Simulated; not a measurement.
**CH₁₀O₃Si₃: molecular dynamics (part 1 of 2)**

CH₁₀O₃Si₃, computed with RKS BHLYP/STO-3G.

It belongs to a series of runs on one base structure; here: dynamics from the start.

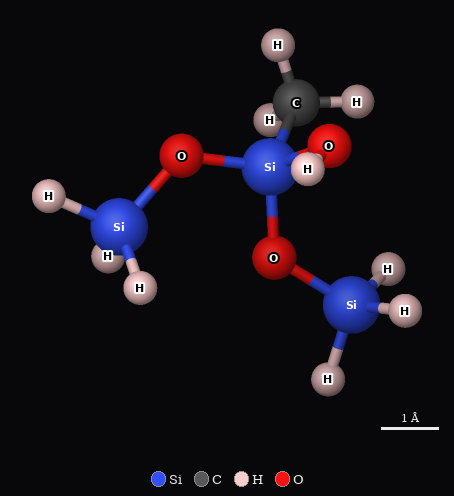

The input geometry (ball-and-stick view, seen at a tilt). Bond lengths as drawn: C–H 1.09 Å, C–Si 1.86 Å, H–O 1.00 Å, H–Si 1.43 to 1.44 Å and O–Si 1.65 to 1.68 Å.

**Input file**
```yaml
crystal:
  periodic: [false, false, false]
  atoms:
    - { symbol: Si, position_ang: [0.048106, -0.195441, 0.329881] }
    - { symbol: C, position_ang: [0.073979, 0.238092, 2.135111] }
    - { symbol: H, position_ang: [-0.933695, 0.316592, 2.536778] }
    - { symbol: H, position_ang: [0.609222, -0.506443, 2.7201] }
    - { symbol: H, position_ang: [0.56453, 1.195947, 2.291592] }
    - { symbol: O, position_ang: [1.516616, 0.013671, -0.395459] }
    - { symbol: Si, position_ang: [2.319388, -1.247765, -1.143546] }
    - { symbol: H, position_ang: [1.586739, -1.770071, -2.262331] }
    - { symbol: H, position_ang: [3.554462, -0.705715, -1.626731] }
    - { symbol: H, position_ang: [2.615411, -2.324484, -0.241937] }
    - { symbol: O, position_ang: [-1.092138, 0.817174, -0.368955] }
    - { symbol: H, position_ang: [-0.948626, 0.781723, -1.36011] }
    - { symbol: O, position_ang: [-0.296571, -1.784693, 0.03662] }
    - { symbol: Si, position_ang: [-1.709146, -2.574764, 0.43468] }
    - { symbol: H, position_ang: [-2.016693, -2.434734, 1.830662] }
    - { symbol: H, position_ang: [-2.822614, -2.074517, -0.321766] }
    - { symbol: H, position_ang: [-1.52437, -3.962572, 0.13231] }
basis:
  gaussian: { orbitals: STO-3G }
hamiltonian:
  xc: { name: BHLYP }
md:
  timestep: 0.25
  n_steps: 86
  ensemble: nve
  temperature: 2000.0
  initial_velocities: maxwell_boltzmann
  seed: 873921
```

Hardware: 1 thread of Intel Xeon @ 2.50GHz (Skylake/Cascade Lake), 32 GiB of memory available, shared host.

Launch command:
```bash
dft run input.yaml --threads 1 --pin off --max-ram 2048MiB --backend cpu --events-out ev --progress --plain --runs-dir out
```

**Output**
```
Engine: dft, x86_64-unknown-linux-gnu
Functional definition: BHLYP
  parameter a = 0.5
  exchange = (1 - a)*b88_x + a*exact_x
  correlation = lyp_c
794 factors; integrals over basis functions are off by at most 9.7e-6 eV
mean field evaluation 1: about -30597.4427 eV, gradient 3.7e1 eV
mean field evaluation 2: about -30600.4679 eV, gradient 2.4e1 eV
mean field evaluation 4: about -30602.1550 eV, gradient 8.5e-1 eV
mean field evaluation 8: about -30602.1908 eV, gradient 1.8e-2 eV
mean field -30602.19081091 eV, -1124.6097693909 hartree, gradient 1.9e-5 eV, S^2 0.000000; 0 other end points of the search recorded, 0 dependent functions left out
the calculation of the forces begins
reference -30602.19098110 eV, -1124.6097756455 hartree; 41, 41 occupied and 16, 16 virtual orbitals, 794 factors
md step     0: t =     0.00 fs  T =  2000.0 K  F+E_penalty+E_count = -30602.19081091 eV  E_kin = 3.877800 eV  conserved = -30598.31301094 eV  (23 SCF iters)
these checks for a lower state are left out or cut short: starts, cluster_reference, orbital_swaps, neighbouring_geometries, increment
794 factors; integrals over basis functions are off by at most 9.8e-6 eV
mean field evaluation 16: about -30602.1392 eV, gradient 1.9e-3 eV
mean field -30602.17236357 eV, -1124.6090914639 hartree, gradient 9.8e-6 eV, S^2 0.000000; 0 other end points of the search recorded, 0 dependent functions left out
the calculation of the forces begins
reference -30602.17253342 eV, -1124.6090977058 hartree; 41, 41 occupied and 16, 16 virtual orbitals, 794 factors
md step     1: t =     0.25 fs  T =  1990.5 K  F+E_penalty+E_count = -30602.17236357 eV  E_kin = 3.859437 eV  conserved = -30598.31292658 eV  (27 SCF iters)
[... from here on the SCF iterations and repeated set-up lines of each step are left out, up to the last step ...]
md step     2: t =     0.50 fs  T =  1962.8 K  F+E_penalty+E_count = -30602.11839921 eV  E_kin = 3.805733 eV  conserved = -30598.31266627 eV  (26 SCF iters)
md step     3: t =     0.75 fs  T =  1919.0 K  F+E_penalty+E_count = -30602.03307026 eV  E_kin = 3.720821 eV  conserved = -30598.31224917 eV  (27 SCF iters)
md step     4: t =     1.00 fs  T =  1862.5 K  F+E_penalty+E_count = -30601.92299408 eV  E_kin = 3.611283 eV  conserved = -30598.31171141 eV  (27 SCF iters)
md step     5: t =     1.25 fs  T =  1797.7 K  F+E_penalty+E_count = -30601.79666680 eV  E_kin = 3.485560 eV  conserved = -30598.31110644 eV  (27 SCF iters)
md step     6: t =     1.50 fs  T =  1729.4 K  F+E_penalty+E_count = -30601.66362134 eV  E_kin = 3.353122 eV  conserved = -30598.31049900 eV  (27 SCF iters)
md step     7: t =     1.75 fs  T =  1662.5 K  F+E_penalty+E_count = -30601.53340308 eV  E_kin = 3.223445 eV  conserved = -30598.30995821 eV  (27 SCF iters)
md step     8: t =     2.00 fs  T =  1601.4 K  F+E_penalty+E_count = -30601.41448801 eV  E_kin = 3.104940 eV  conserved = -30598.30954823 eV  (27 SCF iters)
md step     9: t =     2.25 fs  T =  1549.3 K  F+E_penalty+E_count = -30601.31330766 eV  E_kin = 3.003996 eV  conserved = -30598.30931153 eV  (27 SCF iters)
md step    10: t =     2.50 fs  T =  1508.2 K  F+E_penalty+E_count = -30601.23357347 eV  E_kin = 2.924308 eV  conserved = -30598.30926584 eV  (27 SCF iters)
md step    11: t =     2.75 fs  T =  1478.5 K  F+E_penalty+E_count = -30601.17600499 eV  E_kin = 2.866605 eV  conserved = -30598.30939991 eV  (27 SCF iters)
md step    12: t =     3.00 fs  T =  1459.0 K  F+E_penalty+E_count = -30601.13850073 eV  E_kin = 2.828822 eV  conserved = -30598.30967831 eV  (27 SCF iters)
md step    13: t =     3.25 fs  T =  1447.5 K  F+E_penalty+E_count = -30601.11668033 eV  E_kin = 2.806630 eV  conserved = -30598.31005056 eV  (27 SCF iters)
md step    14: t =     3.50 fs  T =  1441.1 K  F+E_penalty+E_count = -30601.10466290 eV  E_kin = 2.794201 eV  conserved = -30598.31046183 eV  (27 SCF iters)
md step    15: t =     3.75 fs  T =  1436.4 K  F+E_penalty+E_count = -30601.09592672 eV  E_kin = 2.785066 eV  conserved = -30598.31086075 eV  (27 SCF iters)
md step    16: t =     4.00 fs  T =  1430.2 K  F+E_penalty+E_count = -30601.08412520 eV  E_kin = 2.772921 eV  conserved = -30598.31120375 eV  (28 SCF iters)
md step    17: t =     4.25 fs  T =  1419.5 K  F+E_penalty+E_count = -30601.06378120 eV  E_kin = 2.752323 eV  conserved = -30598.31145776 eV  (24 SCF iters)
md step    18: t =     4.50 fs  T =  1402.5 K  F+E_penalty+E_count = -30601.03082270 eV  E_kin = 2.719223 eV  conserved = -30598.31160008 eV  (28 SCF iters)
md step    19: t =     4.75 fs  T =  1377.8 K  F+E_penalty+E_count = -30600.98295241 eV  E_kin = 2.671333 eV  conserved = -30598.31161896 eV  (28 SCF iters)
md step    20: t =     5.00 fs  T =  1345.3 K  F+E_penalty+E_count = -30600.91984338 eV  E_kin = 2.608330 eV  conserved = -30598.31151292 eV  (28 SCF iters)
md step    21: t =     5.25 fs  T =  1305.8 K  F+E_penalty+E_count = -30600.84315244 eV  E_kin = 2.531858 eV  conserved = -30598.31129489 eV  (28 SCF iters)
md step    22: t =     5.50 fs  T =  1261.2 K  F+E_penalty+E_count = -30600.75632011 eV  E_kin = 2.445330 eV  conserved = -30598.31099003 eV  (26 SCF iters)
md step    23: t =     5.75 fs  T =  1213.8 K  F+E_penalty+E_count = -30600.66415572 eV  E_kin = 2.353519 eV  conserved = -30598.31063701 eV  (27 SCF iters)
md step    24: t =     6.00 fs  T =  1166.6 K  F+E_penalty+E_count = -30600.57222260 eV  E_kin = 2.261939 eV  conserved = -30598.31028369 eV  (26 SCF iters)
md step    25: t =     6.25 fs  T =  1122.3 K  F+E_penalty+E_count = -30600.48609706 eV  E_kin = 2.176123 eV  conserved = -30598.30997431 eV  (27 SCF iters)
md step    26: t =     6.50 fs  T =  1083.6 K  F+E_penalty+E_count = -30600.41064700 eV  E_kin = 2.100899 eV  conserved = -30598.30974765 eV  (27 SCF iters)
md step    27: t =     6.75 fs  T =  1052.1 K  F+E_penalty+E_count = -30600.34945167 eV  E_kin = 2.039827 eV  conserved = -30598.30962435 eV  (27 SCF iters)
md step    28: t =     7.00 fs  T =  1028.9 K  F+E_penalty+E_count = -30600.30448972 eV  E_kin = 1.994888 eV  conserved = -30598.30960148 eV  (28 SCF iters)
md step    29: t =     7.25 fs  T =  1014.2 K  F+E_penalty+E_count = -30600.27613808 eV  E_kin = 1.966474 eV  conserved = -30598.30966403 eV  (28 SCF iters)
md step    30: t =     7.50 fs  T =  1007.6 K  F+E_penalty+E_count = -30600.26340352 eV  E_kin = 1.953614 eV  conserved = -30598.30978917 eV  (28 SCF iters)
md step    31: t =     7.75 fs  T =  1008.0 K  F+E_penalty+E_count = -30600.26428729 eV  E_kin = 1.954335 eV  conserved = -30598.30995260 eV  (27 SCF iters)
md step    32: t =     8.00 fs  T =  1014.0 K  F+E_penalty+E_count = -30600.27616596 eV  E_kin = 1.966032 eV  conserved = -30598.31013435 eV  (27 SCF iters)
md step    33: t =     8.25 fs  T =  1024.2 K  F+E_penalty+E_count = -30600.29611022 eV  E_kin = 1.985788 eV  conserved = -30598.31032239 eV  (27 SCF iters)
md step    34: t =     8.50 fs  T =  1037.0 K  F+E_penalty+E_count = -30600.32111171 eV  E_kin = 2.010605 eV  conserved = -30598.31050692 eV  (27 SCF iters)
md step    35: t =     8.75 fs  T =  1050.9 K  F+E_penalty+E_count = -30600.34825170 eV  E_kin = 2.037572 eV  conserved = -30598.31067951 eV  (24 SCF iters)
md step    36: t =     9.00 fs  T =  1064.5 K  F+E_penalty+E_count = -30600.37484388 eV  E_kin = 2.064013 eV  conserved = -30598.31083109 eV  (27 SCF iters)
md step    37: t =     9.25 fs  T =  1076.7 K  F+E_penalty+E_count = -30600.39858618 eV  E_kin = 2.087636 eV  conserved = -30598.31095045 eV  (27 SCF iters)
md step    38: t =     9.50 fs  T =  1086.6 K  F+E_penalty+E_count = -30600.41773705 eV  E_kin = 2.106712 eV  conserved = -30598.31102498 eV  (27 SCF iters)
md step    39: t =     9.75 fs  T =  1093.5 K  F+E_penalty+E_count = -30600.43130382 eV  E_kin = 2.120261 eV  conserved = -30598.31104309 eV  (27 SCF iters)
md step    40: t =    10.00 fs  T =  1097.6 K  F+E_penalty+E_count = -30600.43920710 eV  E_kin = 2.128209 eV  conserved = -30598.31099812 eV  (27 SCF iters)
md step    41: t =    10.25 fs  T =  1099.3 K  F+E_penalty+E_count = -30600.44236522 eV  E_kin = 2.131473 eV  conserved = -30598.31089219 eV  (27 SCF iters)
md step    42: t =    10.50 fs  T =  1099.5 K  F+E_penalty+E_count = -30600.44263766 eV  E_kin = 2.131897 eV  conserved = -30598.31074053 eV  (27 SCF iters)
md step    43: t =    10.75 fs  T =  1099.6 K  F+E_penalty+E_count = -30600.44257338 eV  E_kin = 2.132002 eV  conserved = -30598.31057115 eV  (28 SCF iters)
md step    44: t =    11.00 fs  T =  1100.9 K  F+E_penalty+E_count = -30600.44495627 eV  E_kin = 2.134533 eV  conserved = -30598.31042299 eV  (28 SCF iters)
md step    45: t =    11.25 fs  T =  1104.7 K  F+E_penalty+E_count = -30600.45219601 eV  E_kin = 2.141858 eV  conserved = -30598.31033829 eV  (28 SCF iters)
md step    46: t =    11.50 fs  T =  1111.6 K  F+E_penalty+E_count = -30600.46568741 eV  E_kin = 2.155338 eV  conserved = -30598.31034976 eV  (28 SCF iters)
md step    47: t =    11.75 fs  T =  1121.7 K  F+E_penalty+E_count = -30600.48531680 eV  E_kin = 2.174846 eV  conserved = -30598.31047084 eV  (28 SCF iters)
md step    48: t =    12.00 fs  T =  1133.9 K  F+E_penalty+E_count = -30600.50927709 eV  E_kin = 2.198592 eV  conserved = -30598.31068491 eV  (28 SCF iters)
md step    49: t =    12.25 fs  T =  1146.7 K  F+E_penalty+E_count = -30600.53430652 eV  E_kin = 2.223353 eV  conserved = -30598.31095307 eV  (28 SCF iters)
md step    50: t =    12.50 fs  T =  1157.9 K  F+E_penalty+E_count = -30600.55630987 eV  E_kin = 2.245092 eV  conserved = -30598.31121749 eV  (28 SCF iters)
md step    51: t =    12.75 fs  T =  1165.5 K  F+E_penalty+E_count = -30600.57124633 eV  E_kin = 2.259830 eV  conserved = -30598.31141626 eV  (28 SCF iters)
md step    52: t =    13.00 fs  T =  1168.0 K  F+E_penalty+E_count = -30600.57607036 eV  E_kin = 2.264570 eV  conserved = -30598.31149996 eV  (28 SCF iters)
md step    53: t =    13.25 fs  T =  1164.6 K  F+E_penalty+E_count = -30600.56950262 eV  E_kin = 2.258063 eV  conserved = -30598.31143965 eV  (24 SCF iters)
md step    54: t =    13.50 fs  T =  1155.9 K  F+E_penalty+E_count = -30600.55247029 eV  E_kin = 2.241235 eV  conserved = -30598.31123573 eV  (28 SCF iters)
md step    55: t =    13.75 fs  T =  1143.5 K  F+E_penalty+E_count = -30600.52811011 eV  E_kin = 2.217193 eV  conserved = -30598.31091706 eV  (28 SCF iters)
md step    56: t =    14.00 fs  T =  1129.9 K  F+E_penalty+E_count = -30600.50132938 eV  E_kin = 2.190793 eV  conserved = -30598.31053658 eV  (28 SCF iters)
md step    57: t =    14.25 fs  T =  1118.1 K  F+E_penalty+E_count = -30600.47799738 eV  E_kin = 2.167837 eV  conserved = -30598.31016085 eV  (28 SCF iters)
md step    58: t =    14.50 fs  T =  1111.0 K  F+E_penalty+E_count = -30600.46392408 eV  E_kin = 2.154070 eV  conserved = -30598.30985406 eV  (28 SCF iters)
md step    59: t =    14.75 fs  T =  1111.0 K  F+E_penalty+E_count = -30600.46385230 eV  E_kin = 2.154184 eV  conserved = -30598.30966860 eV  (28 SCF iters)
md step    60: t =    15.00 fs  T =  1119.7 K  F+E_penalty+E_count = -30600.48067319 eV  E_kin = 2.171046 eV  conserved = -30598.30962670 eV  (28 SCF iters)
md step    61: t =    15.25 fs  T =  1137.4 K  F+E_penalty+E_count = -30600.51506344 eV  E_kin = 2.205341 eV  conserved = -30598.30972223 eV  (27 SCF iters)
md step    62: t =    15.50 fs  T =  1163.4 K  F+E_penalty+E_count = -30600.56557873 eV  E_kin = 2.255657 eV  conserved = -30598.30992159 eV  (27 SCF iters)
md step    63: t =    15.75 fs  T =  1196.0 K  F+E_penalty+E_count = -30600.62913975 eV  E_kin = 2.318961 eV  conserved = -30598.31017889 eV  (27 SCF iters)
md step    64: t =    16.00 fs  T =  1233.3 K  F+E_penalty+E_count = -30600.70171677 eV  E_kin = 2.391267 eV  conserved = -30598.31044980 eV  (28 SCF iters)
md step    65: t =    16.25 fs  T =  1273.0 K  F+E_penalty+E_count = -30600.77900619 eV  E_kin = 2.468304 eV  conserved = -30598.31070173 eV  (28 SCF iters)
md step    66: t =    16.50 fs  T =  1313.1 K  F+E_penalty+E_count = -30600.85693912 eV  E_kin = 2.546021 eV  conserved = -30598.31091823 eV  (28 SCF iters)
md step    67: t =    16.75 fs  T =  1351.7 K  F+E_penalty+E_count = -30600.93195251 eV  E_kin = 2.620855 eV  conserved = -30598.31109711 eV  (28 SCF iters)
md step    68: t =    17.00 fs  T =  1387.3 K  F+E_penalty+E_count = -30601.00104523 eV  E_kin = 2.689800 eV  conserved = -30598.31124547 eV  (28 SCF iters)
md step    69: t =    17.25 fs  T =  1418.5 K  F+E_penalty+E_count = -30601.06169593 eV  E_kin = 2.750323 eV  conserved = -30598.31137253 eV  (28 SCF iters)
md step    70: t =    17.50 fs  T =  1444.2 K  F+E_penalty+E_count = -30601.11173954 eV  E_kin = 2.800255 eV  conserved = -30598.31148444 eV  (28 SCF iters)
md step    71: t =    17.75 fs  T =  1463.6 K  F+E_penalty+E_count = -30601.14928083 eV  E_kin = 2.837698 eV  conserved = -30598.31158325 eV  (24 SCF iters)
md step    72: t =    18.00 fs  T =  1475.6 K  F+E_penalty+E_count = -30601.17269201 eV  E_kin = 2.861019 eV  conserved = -30598.31167273 eV  (28 SCF iters)
md step    73: t =    18.25 fs  T =  1479.7 K  F+E_penalty+E_count = -30601.18065688 eV  E_kin = 2.868932 eV  conserved = -30598.31172444 eV  (28 SCF iters)
md step    74: t =    18.50 fs  T =  1475.4 K  F+E_penalty+E_count = -30601.17237774 eV  E_kin = 2.860643 eV  conserved = -30598.31173479 eV  (28 SCF iters)
md step    75: t =    18.75 fs  T =  1462.7 K  F+E_penalty+E_count = -30601.14773245 eV  E_kin = 2.836041 eV  conserved = -30598.31169107 eV  (28 SCF iters)
md step    76: t =    19.00 fs  T =  1442.0 K  F+E_penalty+E_count = -30601.10747727 eV  E_kin = 2.795894 eV  conserved = -30598.31158349 eV  (28 SCF iters)
md step    77: t =    19.25 fs  T =  1414.2 K  F+E_penalty+E_count = -30601.05339649 eV  E_kin = 2.741990 eV  conserved = -30598.31140689 eV  (28 SCF iters)
md step    78: t =    19.50 fs  T =  1380.8 K  F+E_penalty+E_count = -30600.98838535 eV  E_kin = 2.677198 eV  conserved = -30598.31118711 eV  (28 SCF iters)
md step    79: t =    19.75 fs  T =  1343.7 K  F+E_penalty+E_count = -30600.91628214 eV  E_kin = 2.605386 eV  conserved = -30598.31089618 eV  (28 SCF iters)
md step    80: t =    20.00 fs  T =  1305.5 K  F+E_penalty+E_count = -30600.84174295 eV  E_kin = 2.531159 eV  conserved = -30598.31058400 eV  (28 SCF iters)
md step    81: t =    20.25 fs  T =  1268.5 K  F+E_penalty+E_count = -30600.76971519 eV  E_kin = 2.459427 eV  conserved = -30598.31028794 eV  (28 SCF iters)
md step    82: t =    20.50 fs  T =  1235.1 K  F+E_penalty+E_count = -30600.70488008 eV  E_kin = 2.394832 eV  conserved = -30598.31004810 eV  (28 SCF iters)
md step    83: t =    20.75 fs  T =  1207.5 K  F+E_penalty+E_count = -30600.65103851 eV  E_kin = 2.341141 eV  conserved = -30598.30989748 eV  (28 SCF iters)
```

Time and hardware: the BHLYP/STO-3G dynamics run behind this (17 atoms in its input) took 11 min on one thread of Intel Xeon Platinum 8175M (Skylake/Cascade Lake). The machine was shared with other jobs. The program was a development build.
